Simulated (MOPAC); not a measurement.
Property calculation of C₃H₃F₃

System: C₃H₃F₃.
Method: MNDO, closed shell, COSMO solvent dmso (MOPAC 23.2.5).

The geometry was optimised with MNDO.

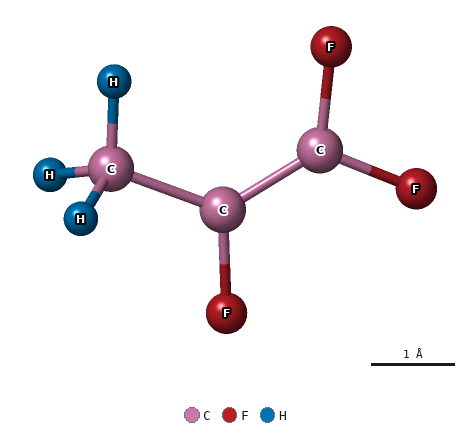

*The input geometry (ball-and-stick view, seen at a tilt).*

Bond lengths as drawn: C–C 1.38 to 1.52 Å, C–F 1.32 to 1.33 Å and C–H 1.11 Å.

**The input (mol.mop)**
```
MNDO BONDS LOCALIZE 1SCF EPS=46.8 PI SINGLET AUX(PRECISION=9) THREADS=1
C3H3F3 properties

C     -0.187567 +1    -0.969179 +1     0.715881 +1
C      0.348512 +1    -0.073871 +1    -0.382940 +1
F      1.256871 +1    -0.615540 +1    -1.186378 +1
C     -0.014030 +1     1.237502 +1    -0.623382 +1
F      0.475790 +1     1.993518 +1    -1.594042 +1
F     -0.896995 +1     1.931164 +1     0.074168 +1
H      0.635725 +1    -1.287994 +1     1.387814 +1
H     -0.655743 +1    -1.875774 +1     0.280314 +1
H     -0.949880 +1    -0.454147 +1     1.330783 +1
```

Launched with:
```bash
mopac mol.mop
```

**The program's output**
```
MOPAC v23.2.5
MNDO CALCULATION RESULTS

 *  MNDO       - The MNDO Hamiltonian to be used
 *  SINGLET    - SPIN STATE DEFINED AS A SINGLET
 *  EPS=46.8   - USE COSMO IMPLICIT SOLVATION MODEL
 *  1SCF       - DO 1 SCF AND THEN STOP
 *  THREADS=1  - MULTI-THREADING NOT USED
 *  AUX        - OUTPUT AUXILIARY INFORMATION
 *  BONDS      - FINAL BOND-ORDER MATRIX TO BE PRINTED
 *  LOCALIZE   - LOCALIZED ORBITALS TO BE PRINTED
 *  PI         - BONDS MATRIX, SPLIT INTO SIGMA-PI-DELL COMPONENTS, TO BE PRINTED
MNDO BONDS LOCALIZE 1SCF EPS=46.8 PI SINGLET AUX(PRECISION=9) THREADS=1
 C3H3F3 properties

   ATOM   CHEMICAL          X               Y               Z
  NUMBER   SYMBOL      (ANGSTROMS)     (ANGSTROMS)     (ANGSTROMS)

     1       C         -0.18756700  *  -0.96917900  *   0.71588100  *
     2       C          0.34851200  *  -0.07387100  *  -0.38294000  *
     3       F          1.25687100  *  -0.61554000  *  -1.18637800  *
     4       C         -0.01403000  *   1.23750200  *  -0.62338200  *
     5       F          0.47579000  *   1.99351800  *  -1.59404200  *
     6       F         -0.89699500  *   1.93116400  *   0.07416800  *
     7       H          0.63572500  *  -1.28799400  *   1.38781400  *
     8       H         -0.65574300  *  -1.87577400  *   0.28031400  *
     9       H         -0.94988000  *  -0.45414700  *   1.33078300  *

          CARTESIAN COORDINATES

    NO.       ATOM           X           Y           Z

     1         C         -0.1876     -0.9692      0.7159
     2         C          0.3485     -0.0739     -0.3829
     3         F          1.2569     -0.6155     -1.1864
     4         C         -0.0140      1.2375     -0.6234
     5         F          0.4758      1.9935     -1.5940
     6         F         -0.8970      1.9312      0.0742
     7         H          0.6357     -1.2880      1.3878
     8         H         -0.6557     -1.8758      0.2803
     9         H         -0.9499     -0.4541      1.3308

           Empirical Formula: C3 H3 F3  =     9 atoms

      MOLECULAR POINT GROUP   :   Cs

 SINGLET STATE CALCULATION

      RHF CALCULATION, NO. OF DOUBLY OCCUPIED LEVELS = 18

 -------------------------------------------------------------------------------
 MNDO BONDS LOCALIZE 1SCF EPS=46.8 PI SINGLET AUX(PRECISION=9) THREADS=1
 C3H3F3 properties

     1SCF WAS SPECIFIED, SO BFGS WAS NOT USED
     SCF FIELD WAS ACHIEVED

                              MNDO CALCULATION

          FINAL HEAT OF FORMATION =       -140.85858 KCAL/MOL =    -589.35230 KJ/MOL
          VAN DER WAALS AREA      =        114.13 SQUARE ANGSTROMS

          DIELECTRIC ENERGY       =         -0.16340 EV
          COSMO AREA              =        114.13 SQUARE ANGSTROMS
          COSMO VOLUME            =         98.99 CUBIC ANGSTROMS

          IONIZATION POTENTIAL    =         10.097873 EV
          HOMO LUMO ENERGIES (EV) =        -10.098 -0.440
          NO. OF FILLED LEVELS    =         18
          MOLECULAR WEIGHT        =         96.0519         POINT GROUP:  Cs

          MOLECULAR DIMENSIONS (Angstroms)

            Atom       Atom       Distance
            H     8    F     5     4.44578
            F     6    F     3     3.37956
            H     7    H     8     1.75840

          SCF CALCULATIONS        =          2

          WALL-CLOCK TIME         =      0.008 SECONDS
          COMPUTATION TIME        =      0.010 SECONDS

   ATOM   CHEMICAL          X               Y               Z
  NUMBER   SYMBOL      (ANGSTROMS)     (ANGSTROMS)     (ANGSTROMS)

     1       C         -0.18756700  *  -0.96917900  *   0.71588100  *
     2       C          0.34851200  *  -0.07387100  *  -0.38294000  *
     3       F          1.25687100  *  -0.61554000  *  -1.18637800  *
     4       C         -0.01403000  *   1.23750200  *  -0.62338200  *
     5       F          0.47579000  *   1.99351800  *  -1.59404200  *
     6       F         -0.89699500  *   1.93116400  *   0.07416800  *
     7       H          0.63572500  *  -1.28799400  *   1.38781400  *
     8       H         -0.65574300  *  -1.87577400  *   0.28031400  *
     9       H         -0.94988000  *  -0.45414700  *   1.33078300  *

                             CARTESIAN COORDINATES

   1    C       -0.187567000    -0.969179000     0.715881000
   2    C        0.348512000    -0.073871000    -0.382940000
   3    F        1.256871000    -0.615540000    -1.186378000
   4    C       -0.014030000     1.237502000    -0.623382000
   5    F        0.475790000     1.993518000    -1.594042000
   6    F       -0.896995000     1.931164000     0.074168000
   7    H        0.635725000    -1.287994000     1.387814000
   8    H       -0.655743000    -1.875774000     0.280314000
   9    H       -0.949880000    -0.454147000     1.330783000

           Empirical Formula: C3 H3 F3  =     9 atoms

      MOLECULAR POINT GROUP   :   Cs

                  EIGENVALUES
 -50.42614 -47.23076 -44.63063 -33.92624 -27.84194 -21.62789 -19.78114 -19.38387
 -18.58649 -17.28439 -17.10100 -16.39309 -16.35457 -16.18357 -14.41315 -14.20065
 -13.99879 -10.09787  -0.43965   2.76304   3.41260   3.49154   3.91113   4.22756
   4.62489   5.13745   5.45682

              NET ATOMIC CHARGES AND DIPOLE CONTRIBUTIONS

  ATOM NO.   TYPE          CHARGE      No. of ELECS.   s-Pop       p-Pop
    1          C           0.065849        3.9342     1.21022     2.72393
    2          C           0.085593        3.9144     1.18814     2.72627
    3          F          -0.183321        7.1833     1.87772     5.30560
    4          C           0.293933        3.7061     1.13683     2.56924
    5          F          -0.178716        7.1787     1.87821     5.30051
    6          F          -0.172525        7.1725     1.87706     5.29547
    7          H           0.030389        0.9696     0.96961
    8          H           0.030481        0.9695     0.96952
    9          H           0.028316        0.9717     0.97168
 DIPOLE           X         Y         Z       TOTAL
 POINT-CHG.    -0.840    -1.884     1.965     2.849
 HYBRID         0.010     0.217    -0.122     0.250
 SUM           -0.831    -1.666     1.843     2.620

          ATOMIC ORBITAL ELECTRON POPULATIONS

     Atom    s        px        py        pz
    1  C   1.21022   0.93480   0.90893   0.88020
    2  C   1.18814   0.91944   0.86883   0.93800
    3  F   1.87772   1.68329   1.87199   1.75032
    4  C   1.13683   0.90324   0.83692   0.82908
    5  F   1.87821   1.87636   1.77762   1.64653
    6  F   1.87706   1.69468   1.80371   1.79708
    7  H   0.96961
    8  H   0.96952
    9  H   0.97168

          SIGMA-PI BOND-ORDER MATRIX

                 S-SIGMA    P-SIGMA      P-PI     S-SIGMA    P-SIGMA      P-PI
                  C  1       C  1       C  1       C  2       C  2       C  2
------------------------------------------------------------------------------
 S-SIGMA  C  1   0.952662
 P-SIGMA  C  1   0.000000   2.919326
   P-PI   C  1   0.000000   0.000000   0.039741
 S-SIGMA  C  2   0.074463   0.290369   0.000000   0.945444
 P-SIGMA  C  2   0.135301   0.421897   0.000067   0.000000   1.837907
   P-PI   C  2   0.000115   0.000152   0.029188   0.000000   0.000000   1.050493
 S-SIGMA  F  3   0.000158   0.000460   0.000000   0.029120   0.123430   0.000004
 P-SIGMA  F  3   0.004069   0.009550   0.002488   0.177571   0.573746   0.000226
   P-PI   F  3   0.000309   0.000329   0.001147   0.000217   0.000060   0.076332
 S-SIGMA  C  4   0.001701   0.006581   0.000952   0.163314   0.300673   0.001002
 P-SIGMA  C  4   0.000866   0.002220   0.000624   0.187754   0.259186   0.000631
   P-PI   C  4   0.000796   0.003391   0.001191   0.000073   0.000067   0.828510
 S-SIGMA  F  5   0.000088   0.000411   0.000010   0.000124   0.000746   0.000042
 P-SIGMA  F  5   0.000933   0.004020   0.000203   0.005893   0.011345   0.003036
   P-PI   F  5   0.000003   0.000001   0.000020   0.000114   0.000012   0.049470
 S-SIGMA  F  6   0.000010   0.000010   0.000011   0.000340   0.000361   0.000044
 P-SIGMA  F  6   0.000005   0.000009   0.000066   0.009439   0.007053   0.003478
   P-PI   F  6   0.000002   0.000000   0.000021   0.000104   0.000001   0.049593
 S-SIGMA  H  7   0.243355   0.725540   0.000918   0.001748   0.001494   0.002849
 S-SIGMA  H  8   0.243394   0.725803   0.000943   0.001737   0.001507   0.002879
 S-SIGMA  H  9   0.247096   0.728584   0.001891   0.003067   0.000960   0.002940

                 S-SIGMA    P-SIGMA      P-PI     S-SIGMA    P-SIGMA      P-PI
                  F  3       F  3       F  3       C  4       C  4       C  4
------------------------------------------------------------------------------
 S-SIGMA  F  3   0.154844
 P-SIGMA  F  3   0.000000   0.795440
   P-PI   F  3   0.000000   0.000000   0.137218
 S-SIGMA  C  4   0.000261   0.010112   0.001028   0.968587
 P-SIGMA  C  4   0.000092   0.002858   0.000366   0.000000   1.745059
   P-PI   C  4   0.000133   0.004895   0.050414   0.000000   0.000000   1.086217
 S-SIGMA  F  5   0.000008   0.000008   0.000041   0.032728   0.116234   0.000078
 P-SIGMA  F  5   0.000051   0.000000   0.000241   0.203786   0.529851   0.000103
   P-PI   F  5   0.000016   0.000000   0.003118   0.000648   0.000398   0.086841
 S-SIGMA  F  6   0.000044   0.000510   0.000001   0.033882   0.116159   0.000043
 P-SIGMA  F  6   0.000462   0.004879   0.000007   0.209666   0.527270   0.000017
   P-PI   F  6   0.000004   0.000025   0.003037   0.000507   0.000407   0.088501
 S-SIGMA  H  7   0.000016   0.000102   0.000266   0.000816   0.000078   0.010686
 S-SIGMA  H  8   0.000019   0.000115   0.000274   0.000864   0.000044   0.010349
 S-SIGMA  H  9   0.000565   0.004285   0.000031   0.000066   0.000021   0.000130

                 S-SIGMA    P-SIGMA      P-PI     S-SIGMA    P-SIGMA      P-PI
                  F  5       F  5       F  5       F  6       F  6       F  6
------------------------------------------------------------------------------
 S-SIGMA  F  5   0.154457
 P-SIGMA  F  5   0.000000   0.792097
   P-PI   F  5   0.000000   0.000000   0.151565
 S-SIGMA  F  6   0.000090   0.003116   0.000685   0.155314
 P-SIGMA  F  6   0.003102   0.029339   0.000005   0.000000   0.794885
   P-PI   F  6   0.000707   0.000002   0.008535   0.000000   0.000000   0.152834
 S-SIGMA  H  7   0.000020   0.000074   0.000863   0.000001   0.000027   0.000701
 S-SIGMA  H  8   0.000020   0.000085   0.000832   0.000001   0.000024   0.000673
 S-SIGMA  H  9   0.000000   0.000018   0.000005   0.000006   0.000038   0.000013

                 S-SIGMA    S-SIGMA    S-SIGMA
                  H  7       H  8       H  9
------------------------------------------
 S-SIGMA  H  7   0.999077
 S-SIGMA  H  8   0.004775   0.999071
 S-SIGMA  H  9   0.004750   0.004731   0.999198

          BONDING CONTRIBUTION OF EACH M.O.

  0.9969  0.8838  0.7129  1.4413  1.4857  0.9825  1.0850  1.0933  0.5560  0.8941
  0.3403  0.1104  0.4308  0.1964  1.9128  1.8339  1.4207  1.4546 -2.3099 -2.2296
 -1.8157 -1.9351 -1.9259 -1.8715 -1.8986 -1.8410 -2.0041

            (VALENCIES)   BOND ORDERS

     1  C     (3.912)     9  H 0.978     8  H 0.970     7  H 0.970     2  C 0.952     3  F 0.019     4  C 0.018

     2  C     (3.834)     4  C 1.741     3  F 0.981     1  C 0.952     5  F 0.071     6  F 0.070

     3  F     (1.088)     2  C 0.981     4  C 0.070     1  C 0.019

     4  C     (3.800)     2  C 1.741     6  F 0.976     5  F 0.971     3  F 0.070     1  C 0.018     7  H 0.012
                          8  H 0.011

     5  F     (1.098)     4  C 0.971     2  C 0.071     6  F 0.046

     6  F     (1.103)     4  C 0.976     2  C 0.070     5  F 0.046

     7  H     (0.999)     1  C 0.970     4  C 0.012

     8  H     (0.999)     1  C 0.970     4  C 0.011

     9  H     (0.999)     1  C 0.978

          NUMBER OF ITERATIONS =  12
          LOCALIZATION VALUE =  13.317239997

 NUMBER OF CENTERS  LMO ENERGY     COMPOSITION OF ORBITALS
                                   (AS PERCENT OF THE LMO)

  1    1.0007        -35.11357   F  6 100.0
  2    1.0007        -35.08997   F  5 100.0
  3    1.0005        -34.85612   F  3 100.0
  4    1.8983        -31.74422   F  6 62.46   C  4 36.97
  5    1.8944        -31.55126   F  5 62.73   C  4 36.66
  6    1.8886        -30.77576   F  3 63.02   C  2 36.38
  7    2.0099        -28.68920   C  4 54.07   C  2 45.29
  8    1.9731        -23.35046   C  2 57.75   C  1 41.63
  9    2.0136        -18.76205   C  1 51.36   H  9 48.25
 10    2.0250        -18.63400   C  1 51.23   H  8 48.10
 11    2.0255        -18.63268   C  1 51.22   H  7 48.10
 12    1.0325        -16.82361   F  6 98.41   C  4  1.09
 13    1.0314        -16.77737   F  5 98.46   C  4  1.05
 14    1.0578        -16.76587   F  6 97.21   C  2  1.37   C  4  1.35
 15    1.0576        -16.72736   F  5 97.22   C  2  1.37   C  4  1.35
 16    1.0585        -16.43981   F  3 97.18   C  2  1.40   C  4  1.37
 17    1.0247        -16.42075   F  3 98.78
 18    2.0128        -12.30813   C  4 50.16   C  2 49.52

                     LOCALIZED ORBITALS

    ROOT NO.    1           2           3           4           5           6

           -35.11357   -35.08997   -34.85612   -31.74422   -31.55126   -30.77576

  S  C   1  -0.00152    -0.00169     0.00323     0.00176     0.01266     0.02791
 PX  C   1   0.00051    -0.00147     0.00102     0.00256     0.00919     0.00820
 PY  C   1  -0.00092    -0.00168     0.00603     0.00139     0.01322     0.03210
 PZ  C   1  -0.00010     0.00262    -0.00427    -0.00373    -0.01777    -0.02630

  S  C   2   0.00862     0.00789    -0.00814    -0.04639    -0.03966    -0.30649
 PX  C   2  -0.00013    -0.00379     0.00382    -0.00233     0.02065    -0.35606
 PY  C   2   0.00865     0.00882    -0.00470    -0.03947    -0.04735     0.19652
 PZ  C   2  -0.00433    -0.00004    -0.00209     0.02317    -0.00020     0.32323

  S  F   3  -0.00101     0.00013     0.91302     0.00733    -0.00227    -0.32402
 PX  F   3   0.00166    -0.00002     0.27879    -0.01197     0.00313     0.49541
 PY  F   3  -0.00159    -0.00052    -0.16696     0.00987    -0.00087    -0.29963
 PZ  F   3  -0.00116     0.00029    -0.24604     0.00916    -0.00329    -0.43587

  S  C   4  -0.00948    -0.00949     0.00659     0.34181     0.33557     0.03358
 PX  C   4  -0.00471     0.00204    -0.00093    -0.33345     0.17470    -0.01429
 PY  C   4   0.00516     0.00510    -0.00468     0.27566     0.30265    -0.01884
 PZ  C   4   0.00301    -0.00503     0.00345     0.25630    -0.36311     0.02666

  S  F   5   0.00166     0.91320     0.00010    -0.01210     0.32295     0.00289
 PX  F   5  -0.00118     0.15175    -0.00005     0.01567    -0.26947    -0.00160
 PY  F   5  -0.00271     0.23089     0.00017     0.01032    -0.41028    -0.00417
 PZ  F   5   0.00279    -0.29897    -0.00002    -0.02395     0.53108     0.00404

  S  F   6   0.91302     0.00178    -0.00102     0.32256    -0.01233    -0.00851
 PX  F   6  -0.27230     0.00277    -0.00161     0.48203    -0.02119    -0.01319
 PY  F   6   0.21334    -0.00268     0.00166    -0.37798     0.00881     0.01259
 PZ  F   6   0.21539    -0.00193     0.00108    -0.38119     0.02075     0.00928

  S  H   7   0.00075     0.00064     0.00057    -0.00088    -0.00412     0.00068

  S  H   8   0.00076     0.00066     0.00067    -0.00087    -0.00423     0.00112

  S  H   9   0.00159    -0.00048    -0.00199     0.00055     0.00121    -0.02235

    ROOT NO.    7           8           9          10          11          12

           -28.68920   -23.35046   -18.76205   -18.63400   -18.63268   -16.82361

  S  C   1  -0.03775     0.33463     0.40667     0.40290     0.40285     0.00075
 PX  C   1  -0.02672     0.19266    -0.40133    -0.24108     0.45735    -0.00258
 PY  C   1  -0.02552     0.32867     0.30650    -0.47440    -0.15636     0.00073
 PZ  C   1   0.04492    -0.39894     0.30528    -0.25842     0.34096     0.00259

  S  C   2   0.44553     0.54358    -0.02095    -0.01368    -0.01376     0.02799
 PX  C   2  -0.10807    -0.18374    -0.02136    -0.01707     0.05131    -0.00195
 PY  C   2   0.47812    -0.31931     0.03160    -0.02415     0.00643     0.02534
 PZ  C   2  -0.11891     0.38250     0.00773    -0.04424     0.01425    -0.01125

  S  F   3  -0.00864    -0.00420     0.00877    -0.00336    -0.00313    -0.00347
 PX  F   3   0.01399     0.00537    -0.01329     0.00768     0.00177     0.00590
 PY  F   3  -0.00952    -0.00680     0.00752    -0.00160    -0.00381    -0.00561
 PZ  F   3  -0.01175    -0.00290     0.01207    -0.00211    -0.00649    -0.00407

  S  C   4   0.57821    -0.02965    -0.00525     0.01085     0.01051     0.01494
 PX  C   4   0.12183    -0.02336    -0.00407     0.03804    -0.02839     0.02444
 PY  C   4  -0.43148     0.00205     0.00614     0.00761    -0.02057     0.07507
 PZ  C   4   0.07340     0.02683     0.00313     0.02451    -0.03099    -0.06700

  S  F   5  -0.00784     0.00822     0.00084    -0.00165    -0.00160    -0.02387
 PX  F   5   0.00719    -0.00658    -0.00053    -0.00143     0.00385     0.02016
 PY  F   5   0.00774    -0.01026    -0.00155     0.00151     0.00372     0.02866
 PZ  F   5  -0.01255     0.01309     0.00131    -0.00498    -0.00045    -0.03875

  S  F   6  -0.00801    -0.00218    -0.00096     0.00021     0.00019     0.00020
 PX  F   6  -0.01146    -0.00286    -0.00138    -0.00250     0.00280     0.15578
 PY  F   6   0.00728     0.00358     0.00110    -0.00122     0.00109     0.78661
 PZ  F   6   0.00991     0.00158     0.00097    -0.00232     0.00216    -0.58400

  S  H   7   0.01335    -0.03354    -0.02612    -0.02557     0.69356     0.00025

  S  H   8   0.01359    -0.03358    -0.02610     0.69355    -0.02559     0.00017

  S  H   9  -0.00187    -0.03610     0.69466    -0.02612    -0.02615    -0.00337

    ROOT NO.   13          14          15          16          17          18

           -16.77737   -16.76587   -16.72736   -16.43981   -16.42075   -12.30813

  S  C   1  -0.00575     0.00001    -0.00008     0.00044     0.02689    -0.00003
 PX  C   1  -0.00368    -0.00095    -0.00103    -0.00512     0.01327     0.02888
 PY  C   1  -0.00547    -0.00039    -0.00051    -0.00186     0.03013     0.01248
 PZ  C   1   0.00723    -0.00074    -0.00070    -0.00502    -0.03126     0.02429

  S  C   2   0.02345    -0.00007     0.00033     0.00013     0.00899     0.00094
 PX  C   2  -0.00974    -0.08509    -0.08511     0.08606    -0.00197     0.51152
 PY  C   2   0.02879    -0.03673    -0.03623     0.03818     0.07042     0.22155
 PZ  C   2  -0.00064    -0.07143    -0.07138     0.07170    -0.03702     0.42948

  S  F   3   0.00148     0.00001     0.00002    -0.00008    -0.00119    -0.00001
 PX  F   3  -0.00220     0.01024     0.01022     0.71761     0.05154    -0.00027
 PY  F   3   0.00035     0.00442     0.00441     0.32271     0.84488    -0.00013
 PZ  F   3   0.00214     0.00862     0.00862     0.59387    -0.52092    -0.00026

  S  C   4   0.01574    -0.00003     0.00021    -0.00063    -0.04104     0.00098
 PX  C   4  -0.06410     0.08463     0.08374    -0.08521    -0.00003     0.51564
 PY  C   4   0.06807     0.03619     0.03725    -0.03613     0.02934     0.22049
 PZ  C   4   0.03903     0.07125     0.07150    -0.07168    -0.01183     0.43254

  S  F   5   0.00021     0.00006    -0.00002     0.00001     0.00058    -0.00001
 PX  F   5  -0.58119    -0.01025     0.70978     0.01023    -0.00064     0.00046
 PY  F   5   0.75151    -0.00446     0.31816     0.00437    -0.00233     0.00021
 PZ  F   5   0.28645    -0.00846     0.60596     0.00860     0.00157     0.00035

  S  F   6  -0.02374     0.00002    -0.00032     0.00007     0.00453    -0.00001
 PX  F   6  -0.03472     0.71715    -0.01066     0.01035     0.00729     0.00043
 PY  F   6   0.02624     0.30596    -0.00404     0.00429    -0.00807     0.00020
 PZ  F   6   0.02827     0.60349    -0.00819     0.00853    -0.00494     0.00038

  S  H   7   0.00230     0.01121     0.01128    -0.00524    -0.00160    -0.02885

  S  H   8   0.00267    -0.01097    -0.01098     0.00502    -0.00172     0.02832

  S  H   9  -0.00087    -0.00025    -0.00023    -0.00003    -0.00992     0.00054

          BONDING CONTRIBUTION OF EACH M.O.

  0.0021  0.0020  0.0016  1.8317  1.8260  1.8488  1.9024  1.8972  1.9832  1.9855
  1.9855  0.0984  0.0953  0.1571  0.1567  0.1589  0.0736  1.8256 -2.3099 -2.2296
 -1.8157 -1.9351 -1.9259 -1.8715 -1.8986 -1.8410 -2.0041

 *                    *
 * JOB ENDED NORMALLY *
 *                    *

 TOTAL JOB TIME:             0.02 SECONDS

 == MOPAC DONE ==
```

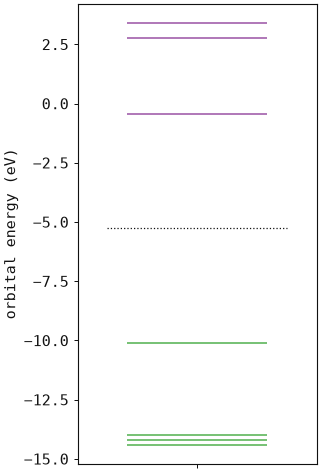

*Orbital energies near the frontier; the dotted line parts filled from empty levels, and levels within 0.02 eV of each other stand side by side.*

Highest filled −10.10 eV, lowest empty −0.44 eV, 9.66 eV apart.

**Summary**

```json
{"quantity": "outcome", "value": "converged"}
{"quantity": "heat of formation", "value": "−140.86 kcal/mol"}
{"quantity": "basis functions", "value": "27"}
{"quantity": "HOMO", "value": "−10.10 eV"}
{"quantity": "LUMO", "value": "−0.44 eV"}
{"quantity": "dipole moment", "value": "2.62 D"}
{"quantity": "hardware", "value": "1 thread of Arm Neoverse V1, 24 GiB of memory available, shared host"}
{"quantity": "peak memory", "value": "0.072 GiB"}
```

**Notes**

MOPAC's energies along a path are heats of formation.
